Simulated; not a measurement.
# NaN: a trial structure relaxed, part 3 of 4

Aim: relax a trial structure of NaN and see where it ends.

DFT PBE, scalar-relativistic, plane waves, PAW.

### 5 Relaxation on the finer mesh

The end of the coarse run is made exact in the group found at a tolerance of 0.06 Å and reduced to its primitive cell.

Contents of input.yaml:

```yaml
crystal:
  lattice:
    - [4.2162642706, 0.0, 0.0]
    - [-2.1081321353, 3.6513919674, 0.0]
    - [0.0, 0.0, 4.9957074899]
  atoms:
    - { symbol: Na, position: [0.3333333333, 0.6666666667, 0.75] }
    - { symbol: Na, position: [0.6666666667, 0.3333333333, 0.25] }
    - { symbol: "N", position: [0.3333333333, 0.6666666667, 0.25], spin: 1.88 }
    - { symbol: "N", position: [0.6666666667, 0.3333333333, 0.75], spin: 1.88 }
basis:
  ecutwfc: 420
kpoints:
  mp_grid: { grid: [12, 12, 10] }
hamiltonian:
  xc: pbe
scf:
  occupations: { method: gaussian, width: 0.1 }
output:
  forces: true
  stress: true
  eigenvalues: true
  populations: true
  write_density: true
  write_potential: true
  elf: true
  volumetric_format: npy
magnetization:
  spin_polarized: true
relax:
  adjacent_minimum: "off"
  f_tol: 0.01
  max_steps: 80
  cell: { stress_tol: 0.05 }
```

Started as:

```sh
$ dft run input.yaml --threads 1 --pin off --max-ram 2048MiB --backend cpu --events-out ev --progress --plain --runs-dir out
```

Log:

```text
Warning: RAYON_NUM_THREADS=1 ignored (pool sized by the plan → 1); use --threads N
Engine: dft, aarch64-unknown-linux-gnu
Pseudopotentials: kind: paw
Pseudopotential: Na, paw, valence charge 9, recommended cutoff 420 eV (normal), Na.paw
Pseudopotential: N, paw, valence charge 5, recommended cutoff 420 eV (normal), N.paw
Functional definition: PBE
  parameter kappa = 0.804
  parameter beta = 0.06672455060314922
  exchange = pbe_x(kappa = kappa, mu = beta*pi^2/3)
  correlation = pbe_c(beta = beta)
Crystal: 4 atoms, lattice volume = 76.910 Å³
Basis set: ecut = 420 eV, 1487 PW (Γ), exchange–correlation on 60×60×72 points (8 copies of the dense FFT grid, shifted against one another)
Bands: 20, of which v1, the nominal top of the filled ones, is band 14 counted from 1 (13 counted from 0)
Symmetry: 24 space group operations
Space group: P63/mmc (ITA 194), of the structure as read, at distance tolerance 4.3e-5 Å
Magnetic group: BNS 194.263 (UNI 1493), of the structure as read, at distance tolerance 4.3e-5 Å
k-points: 114 of 1440
Non-local potential: Na, projectors of the file, l = 0: 3, l = 1: 2, l = 2: 1
Non-local potential: N, projectors of the file, l = 0: 2, l = 1: 2, l = 2: 1
PAW form: soft (Blöchl's): semilocal exchange-correlation on the pseudo side does not see the compensation charge
PAW one-centre angular grid: Na, 110 points (default); XC on 64 Gauss nodes
PAW one-centre angular grid: N, 110 points (default); XC on 64 Gauss nodes
Initial density: superposition of atomic densities (chi_scale 0.1, normalization cell, long waves kept (reshape's long-wave potential 0.00 eV rms))
Starting moments: Σ|m| = 3.76 μB on 2 of 4 sites
Initial wavefunctions: pseudopotential atomic-orbital guess
Functional: x = pbe(κ = 0.804, μ = 0.2195149727645171), c = pbe(β = 0.06672455060314922)
SCF iter   1: F=—  HF=-3736.131880 eV  |F-HF|=—  |Δ(HF+E_count)|=         —  Δρ=3.08e-2 (↑2.76e-2 ↓3.08e-2)  dr2=1.99e0  dr2_m=2.91e-2  M=4.000 μB ∫|m|=4.020 μB  β_m=1.00  ethr=3.10e-3  ⟨swp⟩=5.3  Hψ=18668  notcnv=0
preconditioner: auto → Kerker (q_TF=auto, 2.305 Å⁻¹)  [metal: Δε(μ)=0.012 eV  Ē_g=10.276 eV  σ=0.100 eV  W_gap=0.07  n_scr=20 (ndim 8)  ℏωp=14.7 eV  f_vac=0.000  D(μ)=1.68/eV (n_scr^D=8)]
spin=Collinear: Kerker preconditioning applied to the charge; magnetization (m = ρ↑ − ρ↓) channel mixes plain (no charge-response kernel on spin).
SCF iter   2: F=—  HF=-3735.649261 eV  |F-HF|=—  |Δ(HF+E_count)|=   4.83e-1  Δρ=1.94e-2 (↑1.78e-2 ↓1.94e-2)  dr2=9.93e-1  dr2_m=5.05e-3  M=4.000 μB ∫|m|=4.035 μB  β_m=1.00  ethr=3.10e-3  ⟨swp⟩=3.0  Hψ=9001  notcnv=0  defer=262
SCF iter   3: F=—  HF=-3735.274306 eV  |F-HF|=—  |Δ(HF+E_count)|=   3.75e-1  Δρ=7.42e-3 (↑7.42e-3 ↓6.65e-3)  dr2=1.76e-1  dr2_m=3.83e-3  M=4.000 μB ∫|m|=4.038 μB  β_m=1.00  ethr=3.10e-3  ⟨swp⟩=2.2  Hψ=8355  notcnv=0  defer=262
SCF iter   4: F=—  HF=-3735.219977 eV  |F-HF|=—  |Δ(HF+E_count)|=   5.43e-2  Δρ=2.58e-3 (↑2.58e-3 ↓2.51e-3)  dr2=4.63e-2  dr2_m=2.18e-4  M=4.000 μB ∫|m|=4.039 μB  β_m=1.00  ethr=6.30e-4  ⟨swp⟩=3.0  Hψ=8691  notcnv=0  defer=262
SCF iter   5: F=—  HF=-3735.221793 eV  |F-HF|=—  |Δ(HF+E_count)|=   1.82e-3  Δρ=2.53e-3 (↑2.53e-3 ↓2.30e-3)  dr2=1.31e-2  dr2_m=4.74e-5  M=4.000 μB ∫|m|=4.038 μB  β_m=0.30  ethr=1.65e-4  ⟨swp⟩=2.6  Hψ=7546  notcnv=0  defer=262
Mixer restart at iter 5: flushing history
spin-set hold released at iteration 5 (site moments contracting): the magnetisation degrees of freedom join the quasi-Newton model from the next iteration; the mixer history was flushed
SCF iter   6: F=—  HF=-3735.228400 eV  |F-HF|=—  |Δ(HF+E_count)|=   6.61e-3  Δρ=1.93e-3 (↑1.93e-3 ↓1.77e-3)  dr2=9.60e-3  dr2_m=2.50e-5  M=4.000 μB ∫|m|=4.038 μB  β_m=0.65  ethr=4.66e-5  ⟨swp⟩=1.0  Hψ=4418  notcnv=0  defer=262
SCF iter   7: F=—  HF=-3735.239106 eV  |F-HF|=—  |Δ(HF+E_count)|=   1.07e-2  Δρ=5.54e-4 (↑5.11e-4 ↓5.54e-4)  dr2=2.16e-3  dr2_m=6.96e-6  M=4.000 μB ∫|m|=4.036 μB  β_m=0.82  ethr=3.43e-5  ⟨swp⟩=1.6  Hψ=5185  notcnv=0  defer=262
SCF iter   8: F=—  HF=-3735.241106 eV  |F-HF|=—  |Δ(HF+E_count)|=   2.00e-3  Δρ=3.02e-4 (↑2.66e-4 ↓3.02e-4)  dr2=6.73e-4  dr2_m=1.51e-6  M=4.000 μB ∫|m|=4.034 μB  β_m=0.91  ethr=7.72e-6  ⟨swp⟩=1.5  Hψ=5076  notcnv=0  defer=262
SCF iter   9: F=—  HF=-3735.242102 eV  |F-HF|=—  |Δ(HF+E_count)|=   9.96e-4  Δρ=1.11e-4 (↑8.58e-5 ↓1.11e-4)  dr2=3.31e-5  dr2_m=9.45e-7  M=4.000 μB ∫|m|=4.031 μB  β_m=0.96  ethr=2.40e-6  ⟨swp⟩=2.0  Hψ=5956  notcnv=0  defer=262
SCF iter  10: F=—  HF=-3735.242512 eV  |F-HF|=—  |Δ(HF+E_count)|=   4.10e-4  Δρ=5.74e-5 (↑4.55e-5 ↓5.74e-5)  dr2=3.41e-6  dr2_m=6.92e-7  M=4.000 μB ∫|m|=4.031 μB  β_m=0.98  ethr=1.18e-7  ⟨swp⟩=2.0  Hψ=7338  notcnv=0  defer=262
SCF iter  11: F=—  HF=-3735.242514 eV  |F-HF|=—  |Δ(HF+E_count)|=   2.00e-6  Δρ=1.79e-5 (↑8.56e-6 ↓1.79e-5)  dr2=2.93e-7  dr2_m=6.85e-8  M=4.000 μB ∫|m|=4.031 μB  β_m=0.99  ethr=1.22e-8  ⟨swp⟩=2.0  Hψ=5703  notcnv=0  defer=262
SCF iter  12: F=-3735.242515 eV  HF=-3735.242515 eV  |F-HF|=2.85e-8  |Δ(HF+E_count)|=   2.77e-7  Δρ=6.49e-6 (↑2.23e-6 ↓6.49e-6)  dr2=3.62e-8  dr2_m=6.87e-9  M=4.000 μB ∫|m|=4.031 μB  ethr=3.57e-10  ⟨swp⟩=10.4  Hψ=29280  notcnv=0
SCF 1 converged in 12 iterations: F = -3735.242515 eV  dr2 = 3.62e-8
relax step   1: F+E_penalty+E_count = -3735.24251460 eV  Δ(F+E_penalty+E_count) = +0.000e0 eV  max|allowed force component| = 1.110e-16 eV/Å  Δτ_max = 0.0000 Å  P = +0.086 GPa  Ω = 76.910 Å³  (12 SCF iters, dr2 threshold 1.00e-7 eV, accepted)
Crystal: 4 atoms, lattice volume = 77.048 Å³
Basis set: ecut = 420 eV, 1475 PW (Γ), exchange–correlation on 60×60×72 points (8 copies of the dense FFT grid, shifted against one another)
Initial density: handed on by an earlier stage of this run
Starting moments: Σ|m| = 3.76 μB on 2 of 4 sites; this step starts from the density that it was given
Initial wavefunctions: those handed on with the density
iter 1 solved again at ethr=2.02e-8 eV; its pass at ethr=3.10e-3 eV (dr2=5.64e-6 eV) is discarded
SCF iter   1: F=—  HF=-3735.243079 eV  |F-HF|=—  |Δ(HF+E_count)|=         —  Δρ=1.23e-4 (↑8.97e-5 ↓1.23e-4)  dr2=1.65e-5  dr2_m=1.25e-6  M=4.000 μB ∫|m|=4.031 μB  β_m=0.30  ethr=2.02e-8  ⟨swp⟩=3.3  Hψ=26509  notcnv=0
eigensolver tolerance schedule calibrated: the retry pair's looser diagonalisation under-reported the residual by θ = 0.66 (0.13/decade); ethr = c·dr2/N_el runs at the constant in force after the calibration composes with the one it found (an armed cap, an earlier calibration), c = 6.2e-2
preconditioner: auto → none  [metal: Δε(μ)=0.006 eV  Ē_g=19.313 eV  σ=0.100 eV  W_gap=0.04  n_scr=20 (ndim 8)  ℏωp=20.7 eV  f_vac=0.175  D(μ)=1.49/eV (n_scr^D=8)]
SCF iter   2: F=—  HF=-3735.243078 eV  |F-HF|=—  |Δ(HF+E_count)|=   8.93e-7  Δρ=8.24e-5 (↑5.58e-5 ↓8.24e-5)  dr2=6.77e-6  dr2_m=6.31e-7  M=4.000 μB ∫|m|=4.031 μB  β_m=0.56  ethr=2.02e-8  ⟨swp⟩=2.0  Hψ=6714  notcnv=0
SCF iter   3: F=-3735.243078 eV  HF=-3735.243078 eV  |F-HF|=1.35e-8  |Δ(HF+E_count)|=   5.14e-7  Δρ=9.43e-6 (↑9.43e-6 ↓8.80e-6)  dr2=1.20e-7  dr2_m=1.90e-8  M=4.000 μB ∫|m|=4.031 μB  ethr=6.06e-10  ⟨swp⟩=6.0  Hψ=26282  notcnv=0
SCF 2 converged in 3 iterations: F = -3735.243078 eV  dr2 = 1.20e-7
relax step   2: F+E_penalty+E_count = -3735.24307840 eV  Δ(F+E_penalty+E_count) = -5.638e-4 eV  max|allowed force component| = 1.099e-16 eV/Å  Δτ_max = 0.0000 Å  P = +0.056 GPa  Ω = 77.048 Å³  energy of the carried Pulay correction = -1.682e-4 eV  (3 SCF iters, dr2 threshold 2.73e-7 eV, accepted)
Crystal: 4 atoms, lattice volume = 77.288 Å³
Basis set: ecut = 420 eV, 1499 PW (Γ), exchange–correlation on 60×60×72 points (8 copies of the dense FFT grid, shifted against one another)
iter 1 solved again at ethr=6.04e-8 eV; its pass at ethr=3.10e-3 eV (dr2=1.69e-5 eV) is discarded
SCF iter   1: F=—  HF=-3735.243194 eV  |F-HF|=—  |Δ(HF+E_count)|=         —  Δρ=1.96e-4 (↑1.42e-4 ↓1.96e-4)  dr2=4.24e-5  dr2_m=3.65e-6  M=4.000 μB ∫|m|=4.030 μB  β_m=0.30  ethr=6.04e-8  ⟨swp⟩=3.5  Hψ=26736  notcnv=0
eigensolver tolerance schedule calibrated: the retry pair's looser diagonalisation under-reported the residual by θ = 0.60 (0.13/decade); ethr = c·dr2/N_el runs at the constant in force after the calibration composes with the one it found (an armed cap, an earlier calibration), c = 6.1e-2
preconditioner: auto → none  [metal: Δε(μ)=0.005 eV  Ē_g=19.303 eV  σ=0.100 eV  W_gap=0.03  n_scr=20 (ndim 8)  ℏωp=20.7 eV  f_vac=0.176  D(μ)=1.50/eV (n_scr^D=8)]
SCF iter   2: F=—  HF=-3735.243192 eV  |F-HF|=—  |Δ(HF+E_count)|=   1.64e-6  Δρ=1.33e-4 (↑8.78e-5 ↓1.33e-4)  dr2=1.75e-5  dr2_m=1.88e-6  M=4.000 μB ∫|m|=4.030 μB  β_m=0.56  ethr=6.04e-8  ⟨swp⟩=2.0  Hψ=6901  notcnv=0
SCF iter   3: F=—  HF=-3735.243195 eV  |F-HF|=—  |Δ(HF+E_count)|=   2.26e-6  Δρ=1.63e-5 (↑1.63e-5 ↓1.54e-5)  dr2=3.55e-7  dr2_m=6.86e-8  M=4.000 μB ∫|m|=4.030 μB  β_m=0.55  ethr=3.83e-8  ⟨swp⟩=2.1  Hψ=6234  notcnv=0
iter 4 did not close the SCF: its close was put off for a magnetic moment that had not settled (scf_convergence_deferred on its scf_iter line)
SCF iter   4: F=-3735.243195 eV  HF=-3735.243195 eV  |F-HF|=2.86e-8  |Δ(HF+E_count)|=   8.98e-9  Δρ=6.39e-6 (↑6.39e-6 ↓4.97e-6)  dr2=2.09e-8  dr2_m=1.52e-8  M=4.000 μB ∫|m|=4.030 μB  β_m=0.57  ethr=2.03e-10  ⟨swp⟩=8.1  Hψ=25933  notcnv=0
SCF iter   5: F=-3735.243195 eV  HF=-3735.243195 eV  |F-HF|=8.68e-9  |Δ(HF+E_count)|=   3.62e-8  Δρ=2.59e-6 (↑2.56e-6 ↓2.59e-6)  dr2=9.22e-10  dr2_m=4.39e-9  M=4.000 μB ∫|m|=4.030 μB  ethr=4.58e-11  ⟨swp⟩=4.6  Hψ=21871  notcnv=0
SCF 3 converged in 5 iterations: F = -3735.243195 eV  dr2 = 9.22e-10
relax step   3: F+E_penalty+E_count = -3735.24319461 eV  Δ(F+E_penalty+E_count) = -1.162e-4 eV  max|allowed force component| = 8.384e-17 eV/Å  Δτ_max = 0.0000 Å  P = +0.002 GPa  Ω = 77.288 Å³  energy of the carried Pulay correction = -4.693e-4 eV  (5 SCF iters, dr2 threshold 9.25e-8 eV, accepted)
Initial wavefunctions: pseudopotential atomic-orbital guess (no wavefunctions were taken with the density)
iter 1 solved again at ethr=2.62e-8 eV; its pass at ethr=3.10e-3 eV (dr2=7.34e-6 eV) is discarded
SCF iter   1: F=—  HF=-3735.242748 eV  |F-HF|=—  |Δ(HF+E_count)|=         —  Δρ=8.75e-5 (↑8.75e-5 ↓8.05e-5)  dr2=7.01e-7  dr2_m=9.19e-8  M=4.000 μB ∫|m|=4.030 μB  β_m=0.30  ethr=2.62e-8  ⟨swp⟩=3.0  Hψ=32272  notcnv=0
preconditioner: auto → none  [metal: Δε(μ)=0.005 eV  Ē_g=19.306 eV  σ=0.100 eV  W_gap=0.03  n_scr=20 (ndim 8)  ℏωp=20.7 eV  f_vac=0.176  D(μ)=1.50/eV (n_scr^D=8)]
SCF iter   2: F=—  HF=-3735.243238 eV  |F-HF|=—  |Δ(HF+E_count)|=   4.91e-4  Δρ=6.12e-5 (↑6.12e-5 ↓5.59e-5)  dr2=2.47e-7  dr2_m=4.38e-8  M=4.000 μB ∫|m|=4.030 μB  β_m=0.42  ethr=2.50e-9  ⟨swp⟩=2.0  Hψ=5951  notcnv=0
SCF iter   3: F=—  HF=-3735.243588 eV  |F-HF|=—  |Δ(HF+E_count)|=   3.49e-4  Δρ=3.04e-5 (↑3.04e-5 ↓2.81e-5)  dr2=7.71e-8  dr2_m=1.76e-8  M=4.000 μB ∫|m|=4.030 μB  β_m=0.68  ethr=8.84e-10  ⟨swp⟩=2.2  Hψ=7306  notcnv=0
SCF iter   4: F=—  HF=-3735.243699 eV  |F-HF|=—  |Δ(HF+E_count)|=   1.12e-4  Δρ=2.87e-6 (↑2.51e-6 ↓2.87e-6)  dr2=1.97e-9  dr2_m=1.80e-9  M=4.000 μB ∫|m|=4.030 μB  β_m=0.78  ethr=2.75e-10  ⟨swp⟩=2.3  Hψ=7643  notcnv=0
SCF iter   5: F=—  HF=-3735.243711 eV  |F-HF|=—  |Δ(HF+E_count)|=   1.15e-5  Δρ=1.90e-6 (↑1.50e-6 ↓1.90e-6)  dr2=5.85e-9  dr2_m=5.92e-10  M=4.000 μB ∫|m|=4.030 μB  β_m=0.78  ethr=7.02e-12  ⟨swp⟩=3.2  Hψ=9191  notcnv=0
SCF iter   6: F=—  HF=-3735.243711 eV  |F-HF|=—  |Δ(HF+E_count)|=   2.08e-8  Δρ=1.37e-6 (↑9.90e-7 ↓1.37e-6)  dr2=3.03e-9  dr2_m=3.43e-10  M=4.000 μB ∫|m|=4.030 μB  β_m=0.89  ethr=7.02e-12  ⟨swp⟩=3.0  Hψ=8228  notcnv=0
SCF iter   7: F=—  HF=-3735.243711 eV  |F-HF|=—  |Δ(HF+E_count)|=   3.21e-8  Δρ=3.65e-7 (↑1.09e-7 ↓3.65e-7)  dr2=1.94e-10  dr2_m=2.36e-11  M=4.000 μB ∫|m|=4.030 μB  β_m=0.91  ethr=7.02e-12  ⟨swp⟩=2.9  Hψ=7349  notcnv=0
SCF iter   8: F=-3735.243711 eV  HF=-3735.243711 eV  |F-HF|=1.56e-10  |Δ(HF+E_count)|=   1.84e-9  Δρ=1.97e-7 (↑1.97e-7 ↓1.46e-7)  dr2=3.10e-11  dr2_m=8.44e-12  M=4.000 μB ∫|m|=4.030 μB  ethr=1.00e-12  ⟨swp⟩=3.9  Hψ=20868  notcnv=0
SCF 4 converged in 8 iterations: F = -3735.243711 eV  dr2 = 3.10e-11
relax step   4: F+E_penalty+E_count = -3735.24371093 eV  Δ(F+E_penalty+E_count) = -5.163e-4 eV  max|allowed force component| = 8.384e-17 eV/Å  Δτ_max = 0.0000 Å  P = +0.012 GPa  Ω = 77.288 Å³  stress off target by 2.23e-2 GPa  SCF on the basis re-selected at this cell (its energy is not comparable with the rows above)  (8 SCF iters)
basis re-selected at this cell: Δ(F+E_penalty+E_count) = -5.163e-4 eV, ΔP = +0.010 GPa vs the last step (what re-selecting the basis moved, of the pressure what is left beyond the Pulay correction that the steps carried, after the strain that the cell walked since its last selection, with what the two solves' SCF thresholds leave and, on support functions, any second-order correction that the steps lacked; it is no measure of the basis error at this ecutwfc). This SCF's stress stands 2.23e-2 GPa from its target on what of the cell is left free (relax.cell.stress_tol is 5.00e-2 GPa) and its largest allowed force component is 8.38e-17 eV/Å (relax.f_tol is 1.00e-2 eV/Å): within both
SCF converged after 8 iterations
Magnetization: 4.0000 μB (16.0000 up, 12.0000 down)
Absolute magnetization: 4.0306 μB (∫|ρ↑−ρ↓|, with the PAW one-centre terms)
Spin contamination: 0.0339 ħ² per cell (⟨S²⟩ above its minimum at these occupations)
Per-site moments (μB) at R_I (Å): [(0.01785761528485832, 1.0092811062957572), (0.017857615284858318, 1.0092811062957572), (1.7130190279980329, 1.0092811062957572), (1.7130190279980329, 1.0092811062957572)]
Free energy (F): -3735.243711 eV
Harris-Foulkes:  -3735.243711 eV  (|F-HF|=1.56e-10)
Internal energy: -3735.236218 eV  (E = F + TS)
E sigma→0 (E₀):  -3735.239964 eV
Entropy (-TS):   -0.007493 eV (-1.873 meV/atom)
Fermi energy:    1.506800 eV
--- Per-component energies (eV) ---
  E_band       = -488.997391
  E_kinetic    = 488.550386
  E_local      = -3228.454717  (includes V_loc(G=0)·N_el)
  E_nonlocal   = 325.685765
  E_hartree    = 1144.061886
  E_xc         = -193.748171
  E_vxc        = -246.676498  (∫ρ·V_xc dr)
  E_paw        = -779.329879  (= ΣΔE_a)
  E_vpaw       = -116.225948  (= ΣTr[D̂ρ^β])
  E_aug_tail   = 0.000006  (compensation charges beyond the density's cutoff)
  E_ewald      = -1492.001494
  E_smearing   = -0.007493  (= −TS)
  E_closure    = -0.000000  (closes the sum)
  Σ components = -3735.243711   (vs F -3735.243711, Δ=0.00e0)
--- Forces (eV/Å), atoms counted from 1 ---
  atom   1  Na     0.00000000    -0.00000000    -0.00000000
  atom   2  Na     0.00000000     0.00000000     0.00000000
  atom   3  N      0.00000000     0.00000000     0.00000000
  atom   4  N      0.00000000    -0.00000000    -0.00000000
  max |Σ_I F_I| component: 2.54e-17 eV/Å
--- Stress (GPa, compression-positive) ---
        0.022340       0.000000       0.000000
        0.000000       0.022340      -0.000000
        0.000000      -0.000000      -0.008107
  P = ⅓ Tr σ = 0.0122 GPa (0.122 kbar)
--- Band table (eV; the first three rows and the last of 228) ---
  k-point 0 ↑: bands = ["-48.9021", "-48.8965", "-20.8515", "-20.8515", "-20.8343", "-20.8282", "-20.8282", "-20.7730", "-12.2125", "-11.6568", "-1.1039", "-0.6803", "-0.6803", "-0.2485", "-0.2485", "0.4848", "4.6802", "9.5889", "10.8576", "11.7995"]
  k-point 1 ↑: bands = ["-48.9020", "-48.8966", "-20.8509", "-20.8509", "-20.8335", "-20.8288", "-20.8288", "-20.7752", "-12.1957", "-11.6667", "-1.0892", "-0.6703", "-0.6703", "-0.2596", "-0.2596", "0.4069", "4.7868", "9.2507", "11.2206", "11.7927"]
  k-point 2 ↑: bands = ["-48.9016", "-48.8970", "-20.8492", "-20.8492", "-20.8310", "-20.8304", "-20.8304", "-20.7815", "-12.1478", "-11.6967", "-1.0415", "-0.6415", "-0.6415", "-0.2922", "-0.2922", "0.2026", "5.0827", "8.6275", "11.7938", "11.7938"]
  k-point 113 ↓: bands = ["-48.8850", "-48.8850", "-20.8549", "-20.8549", "-20.8299", "-20.8299", "-20.7806", "-20.7806", "-8.9781", "-8.9781", "0.6619", "0.6619", "1.5670", "1.5670", "2.7288", "2.7288", "8.8628", "8.8628", "10.9317", "10.9317"]
--- Relaxed structure (3 steps of the walk, 3 accepted, 1 SCFs on fresh bases) ---
  F+E_penalty+E_count = -3735.24371093 eV   max|allowed force component| = 8.384e-17 eV/Å   (the final SCF, on the basis selected at the relaxed cell)
  cell:  # Å, volume = 77.2878 Å³
    - [4.237881588420791, -2.0367416266846828e-33, -3.182408791694817e-35]
    - [-2.1189407942103955, 3.670113113802754, 4.293190727836718e-34]
    - [-3.770727453559017e-35, 5.656091180338525e-34, 4.969158875692616]
  atoms:
    - { symbol: Na, position: [0.3333333333333333, 0.6666666666666666, 0.7500000000000001] }
    - { symbol: Na, position: [0.6666666666666666, 0.3333333333333333, 0.25] }
    - { symbol: N, position: [0.3333333333333333, 0.6666666666666666, 0.25] }
    - { symbol: N, position: [0.6666666666666666, 0.3333333333333333, 0.7500000000000001] }
--- Löwdin populations: 4 sites ---
  site symbol       q [e]    m [muB]
     0     Na      8.3154    -0.0502
     1     Na      8.3154    -0.0502
     2      N      5.6490     2.0574
     3      N      5.6490     2.0574
  spilling = 0.002539 (of n_electrons = 28.000000)
```

Run time: 82 s. Hardware: 1 thread of Arm Neoverse V1, shared host; peak memory 0.52 GiB.

Step by step:

```csv
step,E - E(step 1) (eV/cell),largest force component (eV/Å),pressure (GPa),volume (Å³)
1,0.0000,0.0000,0.09,76.91
2,-0.0006,0.0000,0.06,77.05
3,-0.0007,0.0000,0.00,77.29
4,-0.0012,0.0000,0.01,77.29
```

Step 1 is the start. Step 4 repeats the geometry before it on a plane-wave basis chosen anew for that cell, so its energy need not be comparable with the rows above.

|  | before | after | change |
| --- | --- | --- | --- |
| a (Å) | 4.216 | 4.238 | +0.5 % |
| b (Å) | 4.216 | 4.238 | +0.5 % |
| c (Å) | 4.996 | 4.969 | -0.5 % |
| volume (Å³/atom) | 19.23 | 19.32 | +0.5 % |
| shortest distance (Å) | 2.434 | 2.447 | +0.5 % |
| space group (0.01 Å) | P6_3/mmc | P6_3/mmc | same |

Forces and stress were held to the start's 24 operations: a distortion of lower symmetry was not tested.

Site by site:

```csv
atom,moment in the atom's sphere (μB),Löwdin electrons
Na1,0.02,8.32
Na2,0.02,8.32
N3,1.71,5.65
N4,1.71,5.65
```

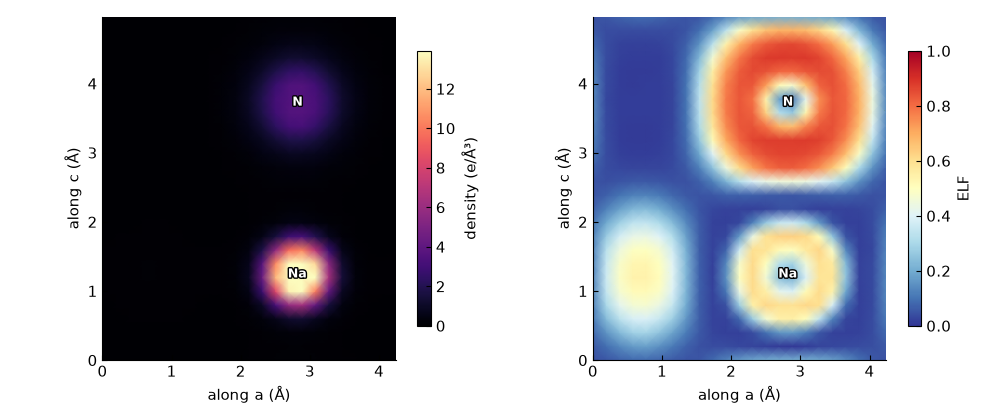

Density (left) and ELF (right) in a lattice plane of the grid's cell (edges 4.24 and 4.97 Å, at 0.333 of the third edge), which holds Na and N. Only atoms in the plane are labelled; the density scale stops at 13.92 e/Å³. Both are smooth fields of the valence electrons: close to the nuclei they are not physical.

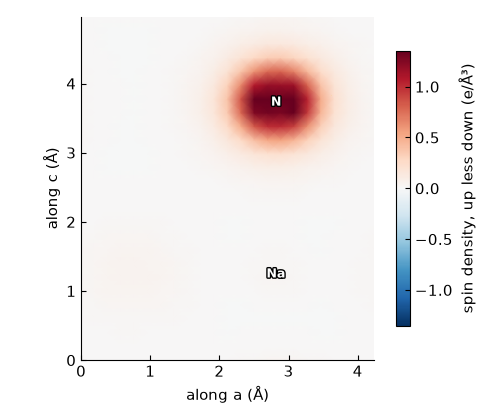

Spin density in a lattice plane of the grid's cell (edges 4.24 and 4.97 Å, at 0.333 of the third edge), which holds Na and N.

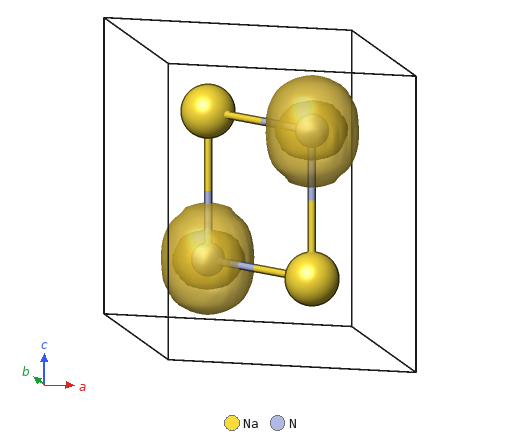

Surface of ELF = 0.83, drawn in one cell.

Outside the cores ELF peaks at 0.89 in the shell around N, 0.7 Å from N.

(Continued in part 4 of 4.)
